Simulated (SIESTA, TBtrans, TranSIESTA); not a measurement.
**Transport through 7 atomic layers of ZnS(001), S-terminated, between Pd(100) leads (relaxed at zero bias, lead layers held)**

A study of how the conductance of 7 atomic layers of ZnS(001), S-terminated, between Pd(100) leads (relaxed at zero bias, lead layers held) changes with the level of theory. The current runs along the third cell vector; the first and last atoms are layers of the leads.

Main program and level: SIESTA 5.4.2, TranSIESTA 5.4.2 and TBtrans 5.4.2; PBE, numerical atomic orbitals (DZP), PseudoDojo norm-conserving files converted to PSML; other levels are named step by step, in the first sound run; inputs show where later runs differ.

In doubt: a PseudoDojo file used here is known to give poor structures and forces, which bears on pressures, cells, forces and phonons.

### 1. The structure

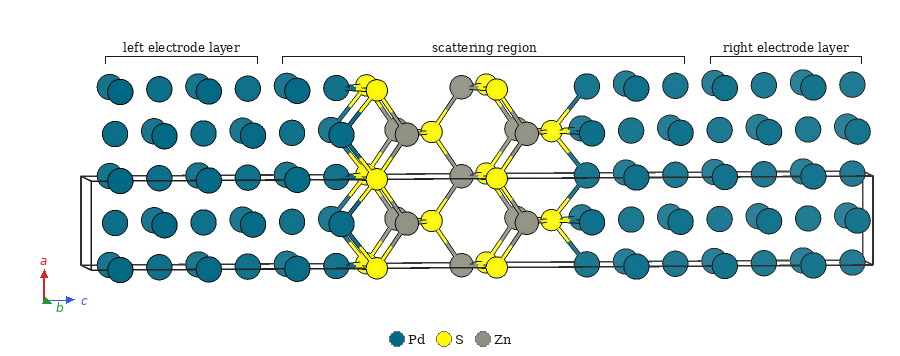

Start, viewed from the side, with the c axis across the page; palladium blue, sulfur yellow, zinc grey. 2×1×1 cells are drawn. Some periodic images of atoms are drawn too.

The cell holds 33 atoms: 26 Pd, 4 S and 3 Zn. Its edges and angles: a = 3.940 Å, b = 3.940 Å, c = 34.793 Å, α = 90.0°, β = 90.0°, γ = 90.0°. Regions: left electrode layer, 8 atoms (8 Pd); scattering region, 17 atoms (10 Pd, 4 S and 3 Zn); right electrode layer, 8 atoms (8 Pd). The structure's axis is c.

### 2. Relaxation with the leads held

Contact distances set the coupling to the leads, so they are relaxed before any transport step; the lead layers are held so that they stay copies of the electrode cell.

The input, RELAX.fdf:

```
SystemLabel RELAX
NumberOfAtoms 33
NumberOfSpecies 3
%block ChemicalSpeciesLabel
  1 46 Pd
  2 16 S
  3 30 Zn
%endblock ChemicalSpeciesLabel
LatticeConstant 1.0 Ang
%block LatticeVectors
  3.940000 0.000000 0.000000
  0.000000 3.940000 0.000000
  0.000000 0.000000 34.793227
%endblock LatticeVectors
AtomicCoordinatesFormat Ang
%block AtomicCoordinatesAndAtomicSpecies
  0.000000 0.000000 0.985000 1
  1.970000 1.970000 0.985000 1
  1.970000 0.000000 2.955000 1
  0.000000 1.970000 2.955000 1
  0.000000 0.000000 4.925000 1
  1.970000 1.970000 4.925000 1
  1.970000 0.000000 6.895000 1
  0.000000 1.970000 6.895000 1
  0.000000 0.000000 8.865000 1
  1.970000 1.970000 8.865000 1
  1.970000 0.000000 10.835000 1
  0.000000 1.970000 10.835000 1
  0.000000 0.000000 12.406464 2
  1.970000 0.000000 13.741514 3
  1.970000 1.970000 15.076564 2
  0.000000 1.970000 16.411613 3
  0.000000 0.000000 17.746663 2
  1.970000 0.000000 19.081713 3
  1.970000 1.970000 20.416762 2
  1.970000 0.000000 21.988227 1
  0.000000 1.970000 21.988227 1
  0.000000 0.000000 23.958227 1
  1.970000 1.970000 23.958227 1
  1.970000 0.000000 25.928227 1
  0.000000 1.970000 25.928227 1
  0.000000 0.000000 27.898227 1
  1.970000 1.970000 27.898227 1
  1.970000 0.000000 29.868227 1
  0.000000 1.970000 29.868227 1
  0.000000 0.000000 31.838227 1
  1.970000 1.970000 31.838227 1
  1.970000 0.000000 33.808227 1
  0.000000 1.970000 33.808227 1
%endblock AtomicCoordinatesAndAtomicSpecies
XC.Functional GGA
XC.Authors PBE
PAO.BasisSize DZP
PAO.EnergyShift 0.01 Ry
PAO.SplitNorm 0.15
Mesh.Cutoff 250 Ry
ElectronicTemperature 800 K
Spin non-polarized
MaxSCFIterations 70
SCF.MustConverge true
SCF.DM.Tolerance 0.001
SCF.H.Tolerance 0.01 eV
SCF.Mixer.Method Pulay
SCF.Mixer.Weight 0.05
SCF.Mixer.History 10
WriteMullikenPop 1
%block kgrid.MonkhorstPack
  5 0 0 0.0
  0 5 0 0.0
  0 0 1 0.0
%endblock kgrid.MonkhorstPack
Diag.ParallelOverK true
MD.TypeOfRun Broyden
MD.Steps 16
MD.MaxForceTol 0.08 eV/Ang
MD.MaxDispl 0.15 Ang
Geometry.Must.Converge false
WriteForces true
WriteMDXmol true
%block Geometry.Constraints
  atom [1 -- 8]
  atom [26 -- 33]
%endblock Geometry.Constraints
```

Launch:

```bash
$ OMP_NUM_THREADS=1 mpirun -n 4 siesta RELAX.fdf > relax.out
```

Log:

```text
[set-up: chosen lines alone; mixer, timer, moment and ruler lines and repeats of a warning are left out throughout]
                           *  WELCOME TO SIESTA  *
reinit: Reading from file RELAX.fdf
reinit: System Label: RELAX
Semicore shell(s) with  8 electrons included in the valence for Pd
Semicore shell(s) with  8 electrons included in the valence for Zn
%block PAO.Basis                 # Define Basis set
# WARNING: This information might be incomplete!
Pd                    5                    # Species label, number of l-shells
 n=4   0   1                         # n, l, Nzeta
   2.568
   1.000
 n=5   0   2                         # n, l, Nzeta
   7.504      5.540
   1.000      1.000
 n=4   1   1                         # n, l, Nzeta
   2.914
   1.000
 n=5   1   1                         # n, l, Nzeta
   7.504
   1.000
 n=4   2   2                         # n, l, Nzeta
   4.908      3.224
   1.000      1.000
S                     2                    # Species label, number of l-shells
 n=3   0   2                         # n, l, Nzeta
   4.449      3.085
   1.000      1.000
 n=3   1   2 P   1                   # n, l, Nzeta, Polarization, NzetaPol
   5.501      3.851
   1.000      1.000
Zn                    5                    # Species label, number of l-shells
 n=3   0   1                         # n, l, Nzeta
   2.063
   1.000
 n=4   0   2                         # n, l, Nzeta
   5.524      3.917
   1.000      1.000
 n=3   1   1                         # n, l, Nzeta
   2.281
   1.000
 n=4   1   1                         # n, l, Nzeta
   5.524
   1.000
 n=3   2   2                         # n, l, Nzeta
   3.525      2.132
   1.000      1.000
%endblock PAO.Basis
siesta: System type = bulk
initatomlists: Number of atoms, orbitals, and projectors:     33   603   594
redata: Spin configuration                          = none
redata: Mesh Cutoff                                 =   250.0000 Ry
redata: Max. number of SCF Iter                     =       70
Total number of electrons:   552.000000
siesta: k-grid: Number of k-points = 13
  [ 1 -- 8 ]
  [ 26 -- 33 ]
                        Begin Broyden opt. move =      0
Attempting to read DM from file... Failed...
InitMesh: MESH = 40 x 40 x 360 = 576000
InitMesh: Mesh cutoff (required, used) =   250.000   284.859 Ry
[...]
iscf     Eharris(eV)        E_KS(eV)     FreeEng(eV)     dDmax    Ef(eV) dHmax(eV)
   scf:    1   -60054.180867   -96131.539320   -96131.633408  1.964935 -2.017843**********
   scf:    2  1639802.738766   414209.679238   414209.335465175.495820  4.739517**********
   scf:    3  -173850.360741   -99462.475683   -99462.875069174.370237 -1.383777744.331612
   scf:    4   -98176.734500  -106128.118331  -106128.567873  1.927881 -2.824491656.644776
   scf:    5  -114111.810098  -113936.321583  -113937.085304  5.339347 -3.551685 54.511501
   scf:    6  -111903.269521  -113401.163861  -113401.785029  0.820888 -3.806971171.744350
   scf:    7  -113568.360632  -113496.413599  -113497.055217  0.052626 -3.818726162.137742
   scf:    8  -113362.273005  -113987.853407  -113988.764678  0.349167 -3.814836 61.345781
   scf:    9  -113956.480830  -114067.776910  -114068.652177  0.226576 -4.084219 28.170649
   scf:   10  -113888.981167  -113993.677067  -113994.498395  0.074945 -4.122229 63.458560
   scf:   11  -113818.446288  -114042.462017  -114043.320442  0.144367 -4.254530 55.978415
   scf:   12  -113767.339818  -113926.824010  -113927.666614  0.076524 -4.435904 91.798360
[... 80 or more further cycles, with the geometry moves between them ...]
   scf:    4  -114071.857661  -114073.061624  -114073.931541  0.035523 -4.640109 30.730239
   scf:    5  -114096.020098  -114089.745268  -114090.619411  0.022054 -4.638341 12.589228
   scf:    6  -114094.909427  -114093.019700  -114093.888552  0.012807 -4.640466  6.939568
   scf:    7  -114093.901044  -114093.503531  -114094.371829  0.002867 -4.638279  4.957628
   scf:    8  -114093.700867  -114093.607240  -114094.475510  0.001122 -4.637395  4.433692
   scf:    9  -114093.947455  -114093.789934  -114094.658284  0.001562 -4.634355  3.364902
   scf:   10  -114093.960170  -114093.880105  -114094.748512  0.001054 -4.632255  2.690652
   scf:   11  -114094.089411  -114094.013382  -114094.881883  0.002893 -4.626580  1.060735
   scf:   12  -114094.045165  -114094.032620  -114094.901075  0.001121 -4.624462  0.519155
   scf:   13  -114094.038537  -114094.038550  -114094.906907  0.001107 -4.622459  0.013379
   scf:   14  -114094.038712  -114094.038634  -114094.906918  0.000136 -4.622351  0.012425
   scf:   15  -114094.038683  -114094.038659  -114094.906923  0.000108 -4.622249  0.009841
SCF Convergence by DM+H criterion
max |DM_out - DM_in|         :     0.0001075013
max |H_out - H_in|      (eV) :     0.0098408105
SCF cycle converged after 15 iterations
[...]
siesta: E_KS(eV) =          -114094.0387
[...]
Max    0.060265    constrained
[...]
outcoor: Relaxed atomic coordinates (Ang):
[...]
siesta: Final energy (eV):
siesta:  Band Struct. =  -17984.262204
siesta:       Kinetic =   40101.114638
siesta:       Hartree =   87839.904223
siesta:         Edftu =       0.000000
siesta:       Eso     =       0.000000
siesta:    Ext. field =       0.000000
siesta:         Exch. =  -16166.084760
siesta:         Corr. =    -975.293883
siesta:     Bulk bias =       0.000000
siesta:   Exch.-corr. =  -17141.378643
siesta:  Ion-electron = -218994.422447
siesta:       Ion-ion =   -5899.256430
siesta:       Ekinion =       0.000000
siesta: D3 dispersion =       0.000000
siesta:         Total = -114094.038659
siesta:         Fermi =      -4.622249
[...]
WARNING: BASIS_ENTHALPY and BASIS_HARRIS_ENTHALPY files are deprecated. They will be removed in future releases.
[...]
Job completed
Job completed
```

Elapsed: 8.4 min, on 4 MPI ranks of Arm Neoverse V1, shared host; peak memory 1.3 GiB.

Step by step:

```csv
step,energy less that of the first step (eV)
1,0.0000
2,-0.0431
3,-0.1307
4,-0.1417
5,-0.1471
```

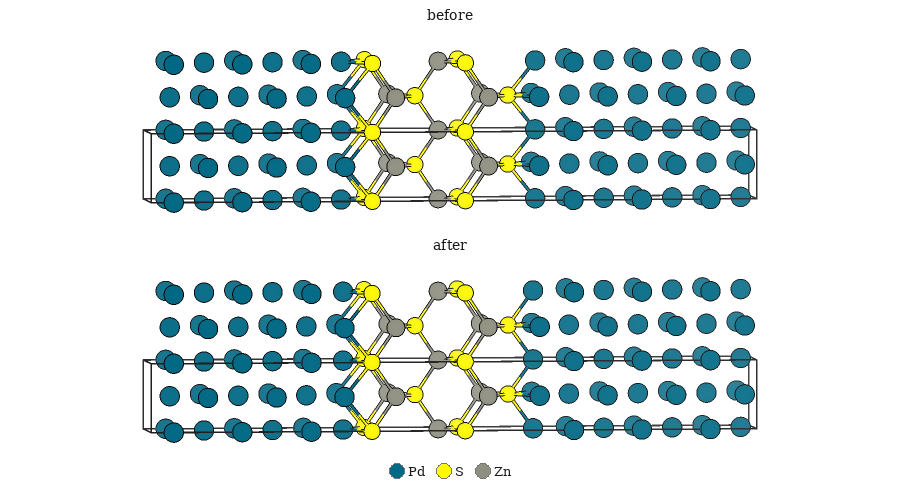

The structure before and after the relaxation, drawn at the same scale.

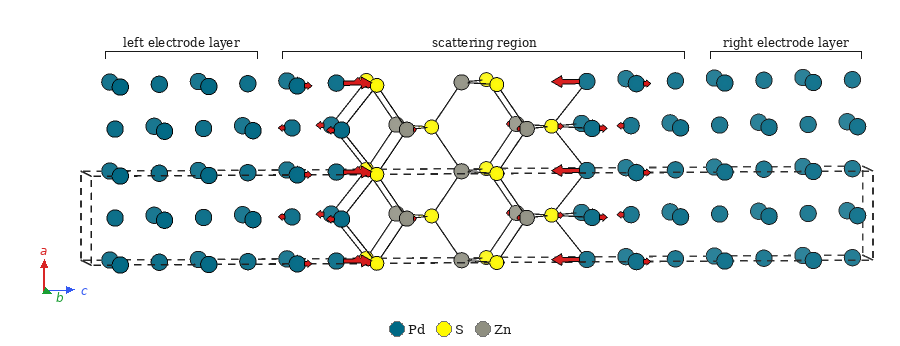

Displacements in the relaxation, exaggerated; the longest in the cell stands for 0.12 Å. 2×1×1 cells are drawn. Some periodic images of atoms are drawn too.

The atoms that moved most (Å):

```csv
atom,dx,dy,dz,length
Pd12,0.000,0.000,0.119,0.119
Pd21,0.000,0.000,-0.119,0.119
Pd20,0.000,0.000,0.035,0.035
Pd11,0.000,0.000,-0.035,0.035
Pd9,0.000,0.000,0.033,0.033
Pd22,0.000,0.000,0.032,0.032
Pd23,0.000,0.000,-0.031,0.031
Pd10,0.000,0.000,-0.029,0.029
```

Final coordinates:

```xyz
33
Lattice="3.9400 0.0000 0.0000 0.0000 3.9400 0.0000 0.0000 0.0000 34.7932" Properties=species:S:1:pos:R:3 pbc="T T T"
Pd    0.0000    0.0000    0.9850
Pd    1.9700    1.9700    0.9850
Pd    1.9700    0.0000    2.9550
Pd    0.0000    1.9700    2.9550
Pd    0.0000    0.0000    4.9250
Pd    1.9700    1.9700    4.9250
Pd    1.9700    0.0000    6.8950
Pd    0.0000    1.9700    6.8950
Pd    0.0000    0.0000    8.8978
Pd    1.9700    1.9700    8.8361
Pd    1.9700    0.0000   10.7999
Pd    0.0000    1.9700   10.9544
S     0.0000    0.0000   12.3818
Zn    1.9700    0.0000   13.7560
S     1.9700    1.9700   15.0808
Zn    0.0000    1.9700   16.4109
S     0.0000    0.0000   17.7418
Zn    1.9700    0.0000   19.0656
S     1.9700    1.9700   20.4423
Pd    1.9700    0.0000   22.0236
Pd    0.0000    1.9700   21.8695
Pd    0.0000    0.0000   23.9900
Pd    1.9700    1.9700   23.9277
Pd    1.9700    0.0000   25.9247
Pd    0.0000    1.9700   25.9314
Pd    0.0000    0.0000   27.8982
Pd    1.9700    1.9700   27.8982
Pd    1.9700    0.0000   29.8682
Pd    0.0000    1.9700   29.8682
Pd    0.0000    0.0000   31.8382
Pd    1.9700    1.9700   31.8382
Pd    1.9700    0.0000   33.8082
Pd    0.0000    1.9700   33.8082
```

Numbers from this step:

```yaml
free_energy: -114094.9069 eV
fermi_energy: -4.622 eV
orbitals: 603
largest_force_component_on_a_free_atom: 0.06026 eV/Å
geometry_steps: 6
```

The path lists 5 of the run's 6 geometries; the energy of the last one is missing from the table. From the first geometry to the last the energy changes by -0.149 eV.

### 3. Bulk run of the lead

This step: PBE, numerical atomic orbitals (DZP), PseudoDojo norm-conserving files converted to PSML; periodic bulk run (SIESTA 5.4.2).

System of this step: principal layer of the lead. It takes space group Fm-3m (No. 225, cubic). The conventional cell has a = 3.940 Å, b = 3.940 Å, c = 3.940 Å, α = 90.00°, β = 90.00°, γ = 90.00°. Pd has 12 Pd at 2.79 Å nearest.

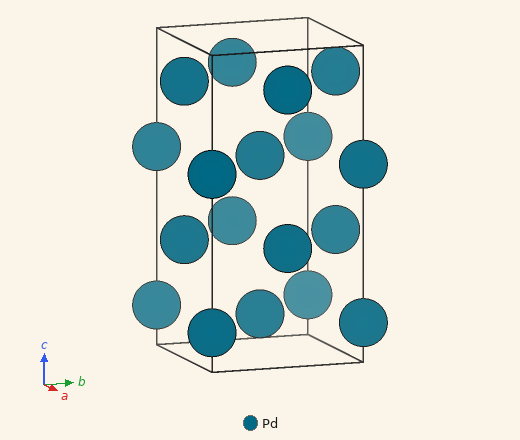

The cell of this step (palladium blue). Some periodic images of atoms are drawn too.

The half-infinite leads enter through self-energies, which come from the Hamiltonian of one bulk principal layer. This run also gives the lead's Fermi level, to which the junction is matched.

The input, ELEC.fdf:

```
SystemLabel ELEC
NumberOfAtoms 8
NumberOfSpecies 3
%block ChemicalSpeciesLabel
  1 46 Pd
  2 16 S
  3 30 Zn
%endblock ChemicalSpeciesLabel
LatticeConstant 1.0 Ang
%block LatticeVectors
  3.940000 0.000000 0.000000
  0.000000 3.940000 0.000000
  0.000000 0.000000 7.880000
%endblock LatticeVectors
AtomicCoordinatesFormat Ang
%block AtomicCoordinatesAndAtomicSpecies
  0.000000 0.000000 0.985000 1
  1.970000 1.970000 0.985000 1
  1.970000 0.000000 2.955000 1
  0.000000 1.970000 2.955000 1
  0.000000 0.000000 4.925000 1
  1.970000 1.970000 4.925000 1
  1.970000 0.000000 6.895000 1
  0.000000 1.970000 6.895000 1
%endblock AtomicCoordinatesAndAtomicSpecies
XC.Functional GGA
XC.Authors PBE
PAO.BasisSize DZP
PAO.EnergyShift 0.01 Ry
PAO.SplitNorm 0.15
Mesh.Cutoff 300 Ry
ElectronicTemperature 300 K
Spin non-polarized
MaxSCFIterations 200
SCF.MustConverge true
SCF.DM.Tolerance 0.0001
SCF.H.Tolerance 0.001 eV
SCF.Mixer.Method Pulay
SCF.Mixer.Weight 0.05
SCF.Mixer.History 10
WriteMullikenPop 1
%block kgrid.MonkhorstPack
  8 0 0 0.0
  0 8 0 0.0
  0 0 12 0.0
%endblock kgrid.MonkhorstPack
Diag.ParallelOverK true
TS.HS.Save true
TS.DE.Save true
```

Launch:

```bash
$ OMP_NUM_THREADS=1 mpirun -n 4 siesta ELEC.fdf > dzp.lead.out
```

Log:

```text
[set-up: chosen lines alone; mixer, timer, moment and ruler lines and repeats of a warning are left out throughout]
                           *  WELCOME TO SIESTA  *
reinit: Reading from file ELEC.fdf
reinit: System Label: ELEC
Semicore shell(s) with  8 electrons included in the valence for Pd
Semicore shell(s) with  8 electrons included in the valence for Zn
%block PAO.Basis                 # Define Basis set
# WARNING: This information might be incomplete!
Pd                    5                    # Species label, number of l-shells
 n=4   0   1                         # n, l, Nzeta
   2.568
   1.000
 n=5   0   2                         # n, l, Nzeta
   7.504      5.540
   1.000      1.000
 n=4   1   1                         # n, l, Nzeta
   2.914
   1.000
 n=5   1   1                         # n, l, Nzeta
   7.504
   1.000
 n=4   2   2                         # n, l, Nzeta
   4.908      3.224
   1.000      1.000
S                     2                    # Species label, number of l-shells
 n=3   0   2                         # n, l, Nzeta
   4.449      3.085
   1.000      1.000
 n=3   1   2 P   1                   # n, l, Nzeta, Polarization, NzetaPol
   5.501      3.851
   1.000      1.000
Zn                    5                    # Species label, number of l-shells
 n=3   0   1                         # n, l, Nzeta
   2.063
   1.000
 n=4   0   2                         # n, l, Nzeta
   5.524      3.917
   1.000      1.000
 n=3   1   1                         # n, l, Nzeta
   2.281
   1.000
 n=4   1   1                         # n, l, Nzeta
   5.524
   1.000
 n=3   2   2                         # n, l, Nzeta
   3.525      2.132
   1.000      1.000
%endblock PAO.Basis
siesta: System type = bulk
initatomlists: Number of atoms, orbitals, and projectors:      8   152   144
redata: Spin configuration                          = none
redata: Mesh Cutoff                                 =   300.0000 Ry
redata: Max. number of SCF Iter                     =      200
Total number of electrons:   144.000000
siesta: k-grid: Number of k-points = 424
Attempting to read DM from file... Failed...
InitMesh: MESH = 48 x 48 x 90 = 207360
InitMesh: Mesh cutoff (required, used) =   300.000   360.524 Ry
[...]
iscf     Eharris(eV)        E_KS(eV)     FreeEng(eV)     dDmax    Ef(eV) dHmax(eV)
   scf:    1   -29450.066745   -29485.292289   -29485.331885  0.466571 -4.824968  2.659064
   scf:    2   -29486.029108   -29485.668582   -29485.708199  0.018758 -4.911695  2.321378
   scf:    3   -29487.309479   -29486.851105   -29486.894308  0.125806 -5.512921  0.027051
   scf:    4   -29486.844147   -29486.848242   -29486.892102  0.005801 -5.543916  0.088212
   scf:    5   -29486.850481   -29486.850116   -29486.894755  0.006351 -5.534620  0.002425
   scf:    6   -29486.848281   -29486.849373   -29486.894194  0.002843 -5.549142  0.050518
   scf:    7   -29486.850560   -29486.850156   -29486.894755  0.002949 -5.534422  0.003205
   scf:    8   -29486.850127   -29486.850142   -29486.894756  0.000171 -5.535401  0.000379
mix: Pulay -- inversion failed, > SVD [rank/size] 4 / 7
   scf:    9   -29486.850152   -29486.850147   -29486.894757  0.000037 -5.535517  0.000171
SCF Convergence by DM+H criterion
max |DM_out - DM_in|         :     0.0000367666
max |H_out - H_in|      (eV) :     0.0001705789
SCF cycle converged after 9 iterations
[...]
siesta: E_KS(eV) =           -29486.8501
[...]
Max    0.006461    constrained
[...]
siesta: Final energy (eV):
siesta:  Band Struct. =   -4726.571936
siesta:       Kinetic =    9874.526635
siesta:       Hartree =    5747.681278
siesta:         Edftu =       0.000000
siesta:       Eso     =       0.000000
siesta:    Ext. field =       0.000000
siesta:         Exch. =   -4340.853594
siesta:         Corr. =    -261.008606
siesta:     Bulk bias =       0.000000
siesta:   Exch.-corr. =   -4601.862201
siesta:  Ion-electron =  -22291.705460
siesta:       Ion-ion =  -18215.490399
siesta:       Ekinion =       0.000000
siesta: D3 dispersion =       0.000000
siesta:         Total =  -29486.850147
siesta:         Fermi =      -5.535517
[...]
WARNING: BASIS_ENTHALPY and BASIS_HARRIS_ENTHALPY files are deprecated. They will be removed in future releases.
[...]
Mulliken Atomic Populations:
Atom #   charge [q] valence [e]  Species
     1     0.000000   18.000000  Pd
     2     0.000000   18.000000  Pd
     3     0.000000   18.000000  Pd
     4     0.000000   18.000000  Pd
     5    -0.000000   18.000000  Pd
     6    -0.000000   18.000000  Pd
     7    -0.000000   18.000000  Pd
     8    -0.000000   18.000000  Pd
--------------------
 Total    -0.000000
[...]
Job completed
Job completed
```

Run time: 31 s. Hardware: 4 MPI ranks; peak memory 0.88 GiB.

Numbers from this step:

```
free energy                                    : -29486.8948 eV
Fermi energy                                   : -5.536 eV
orbitals                                       : 152
largest coupling past the next principal layer : 0 eV
```

SIESTA lists orbital radii in bohr. The longest on the lead's atoms, 7.50 bohr, is 3.97 Å, so two such orbitals overlap up to 7.94 Å; the nearest atoms of layers two apart are 10.05 Å apart. The projectors of the pseudopotentials let the Hamiltonian reach a little farther than the overlap.

The open system couples each principal layer to its neighbours alone. The stored Hamiltonian has no element past the next layer.

(Continued in part 2 of 3.)

[Logs are printed without paths, hosts, clocks, repeated set-up lines and the standing remarks that a program may print on its own settings, such as how far it seeks lower states.]

[Hosts, paths, dates, database ids (printed as entryN), source tags and the programs' standing remarks are cut or masked in the printed files.]

[The hand estimate by Mott's formula is printed only where it lies within 25 % of the full integral.]
